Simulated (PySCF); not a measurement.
# Frequency calculation, with input and output: AlH₂Br

- system: AlH₂Br
- method: RKS PBE0-D4/def2-TZVP, density fitting (PySCF 2.14.0)

The geometry comes from this level: PBE0-D4/def2-TZVP.

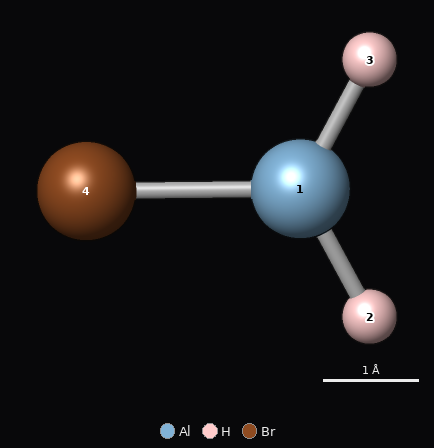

**Figure 1.** The structure (ball-and-stick view, seen at a tilt; atoms are numbered from 1 in the order of the input). Sticks mark near contacts. Bond lengths as drawn: Al–Br 2.26 Å and Al–H 1.58 Å.

**Input file**
```python
import json, numpy as np
from pyscf import gto, scf, dft, mp, cc
EV, BOHR = 27.211386245988, 0.529177210903
mol = gto.M(atom="""
Al -0.833674 -0.457190 -0.125291
H -0.420300 -1.709278 -0.987881
H -1.728504 0.734516 -0.637066
Br -0.088518 -0.363837 2.002468
""", basis="def2-tzvp", charge=0, spin=0, max_memory=7225, verbose=0)
def mean_field(mol, dm=None):
    mf = dft.RKS(mol, xc="pbe0").density_fit()
    mf.conv_tol = 1e-9; mf.grids.level = 4
    mf.kernel(dm0=dm)
    if not mf.converged: mf = mf.newton().run(mf.mo_coeff, mf.mo_occ)
    assert mf.converged
    return mf
def d4(mol):
    from pyscf.dispersion.dftd4 import DFTD4Dispersion
    real = gto.M(atom=[(mol.atom_pure_symbol(i), mol.atom_coord(i)) for i in range(4)], unit='B', charge=mol.charge, spin=None, basis='def2-svp', verbose=0)
    r = DFTD4Dispersion(real, xc="pbe0", atm=True).get_dispersion(grad=True); return r["energy"], r["gradient"]
def energy_and_gradient(mol, dm=None):
    mf = mean_field(mol, dm); e, g = d4(mol)
    return mf, (mf.e_tot + e) * EV, (mf.nuc_grad_method().kernel()[:4] + g) * EV / BOHR
out = {}
from pyscf.hessian import thermo
mf = mean_field(mol); n = mol.natm; h = mf.Hessian().kernel(); x0 = mol.atom_coords()
for i in range(n):
    for a in range(3):
        g = []
        for s in (1, -1):
            x = x0.copy(); x[i, a] += s * 0.005; g.append(d4(mol.set_geom_(x, unit='B', inplace=False))[1])
        h[i, :, a, :] += (g[0] - g[1]) / 0.01
for i in range(n): h[i, i] -= h[i].sum(0)  # translational sum rule: the analytic Hessian lacks the grid's response
w = thermo.harmonic_analysis(mol, h, imaginary_freq=False)['freq_wavenumber']; r = w[w > 0] * 1.239842e-4; T = [298.15, 498.15, 698.15, 898.15]
print("Vibrations: " + " ".join(f"{a:.2f}" for a in w) + f" cm⁻¹, zero-point energy {r.sum() / 2:.6f} eV")
A = [r.sum() / 2 + 8.617333e-5 * t * np.log(1 - np.exp(-r / 8.617333e-5 / t)).sum() for t in T]
out.update(energy=(mf.e_tot + d4(mol)[0]) * EV, converged=True, hessian=(h.transpose(0, 2, 1, 3).reshape(3 * n, -1) * EV / BOHR**2).round(5).tolist(), temperatures=T, free_energy=A)
out['s2'] = mf.spin_square()[0]; out['nelec'] = mol.nelec
print(f"Total energy {out['energy']:.6f} eV, <S^2> {out['s2']:.4f}")
json.dump(out, open("out.json", "w"), default=float)
```

Machine: 4 threads of INTEL XEON PLATINUM @ 2.10GHz, 23 GiB of memory available, shared host.

Launched with:
```bash
OMP_NUM_THREADS=4 python run.py
```

**The program's output**
```
Vibrations: 414.71 487.35 589.19 769.61 1957.09 1974.94 cm⁻¹, zero-point energy 0.383910 eV
Total energy -76666.107298 eV, <S^2> 0.0000
```

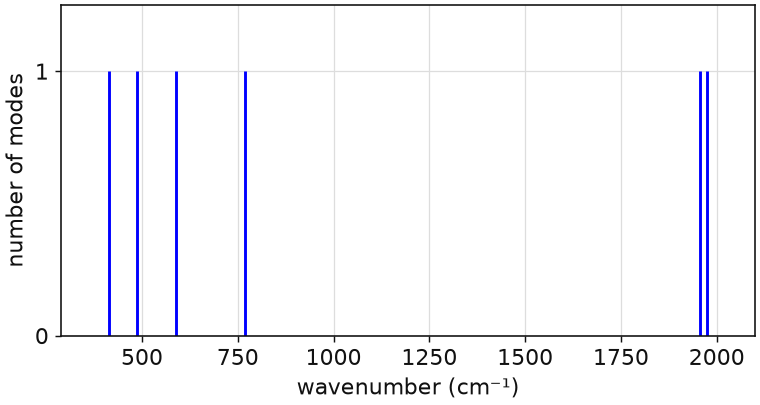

**Figure 2.** Harmonic vibrational wavenumbers from the force constants; neighbouring modes closer than 7 cm⁻¹ are counted in one stick. 6 modes from 415 to 1975 cm⁻¹, none imaginary.

**Key numbers**

| quantity | value |
| --- | --- |
| outcome | converged |
| total energy | −76666.1073 eV |
| wall time | 21 s (CPU time 64 s) |
| peak memory | 1.4 GiB |

Hardware used: 4 threads of Intel Xeon Platinum 8581C. The machine was shared with other jobs.
